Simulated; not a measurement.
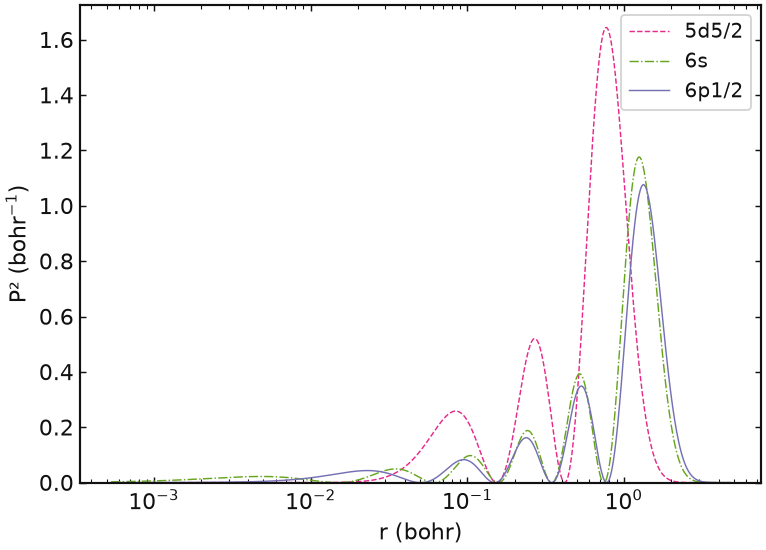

Pu⁹⁺ (Z = 94, 85 electrons) in the configuration [Xe] 4f14 5d10 5f3 6s2 6p2 (5f5/2: 3, 6p1/2: 2). Level of theory: Dirac Kohn-Sham, PBE, spin-unpolarised, spherical densities, finite nucleus. Computed with the in-house radial solver.

The plot shows the radial probability densities P² (large components) of 6s, 5d5/2 and 6p1/2.

**Describe it and give its main numbers.**

5d5/2: outer maximum at 0.769 bohr, ⟨r⟩ = 0.840 bohr, 2 nodes, eigenvalue −225.9 eV; 6s: outer maximum at 1.25 bohr, ⟨r⟩ = 1.31 bohr, 5 nodes, eigenvalue −162.7 eV; 6p1/2: outer maximum at 1.33 bohr, ⟨r⟩ = 1.40 bohr, 4 nodes, eigenvalue −140.8 eV.

Cost: the run behind this needed 0.19 s of wall time on one thread (processor not recorded).
